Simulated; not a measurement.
# TiC/MgO/TaN, plane by plane

A film of MgO between TiC and TaN, with empty space beyond the electrodes. The atoms were relaxed with PBE.

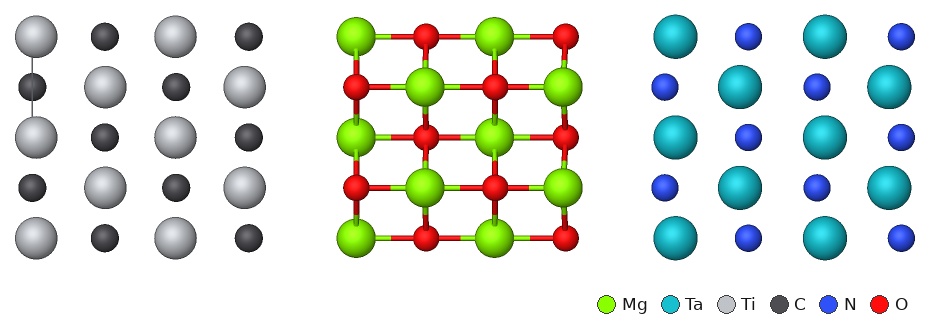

MgO has the rock-salt structure here. Left to right the picture shows four planes of TiC, four planes that hold Mg and O, and four planes of TaN. From its first to its last plane the MgO film measures 6.32 Å. Next to it the electrodes' nearest planes stand 3.33 Å away on the left and 3.22 Å on the right. To share one net in the plane, the materials are stretched (+) or compressed (−) along the interface: MgO by +1.9 % and TaN by −2.0 %.

| plane | atoms | distance to the next (Å) |
| --- | --- | --- |
| 1 | 1 C and 1 Ti | 2.15 |
| 2 | 1 C and 1 Ti | 2.15 |
| 3 | 1 C and 1 Ti | 2.15 |
| 4 | 1 C and 1 Ti | 3.33 |
| 5 | 1 O and 1 Mg | 2.11 |
| 6 | 1 O and 1 Mg | 2.11 |
| 7 | 1 O and 1 Mg | 2.11 |
| 8 | 1 O and 1 Mg | 3.22 |
| 9 | 1 N and 1 Ta | 2.25 |
| 10 | 1 N and 1 Ta | 2.33 |
| 11 | 1 N and 1 Ta | 2.26 |
| 12 | 1 N and 1 Ta |  |

Measured cost: 5.9 min on 4 threads of Arm Neoverse V1, shared host (relaxation of atoms, PBE, MgTaTiCNO, 24 atoms, k-mesh 8×8×1, cutoff 420 eV).
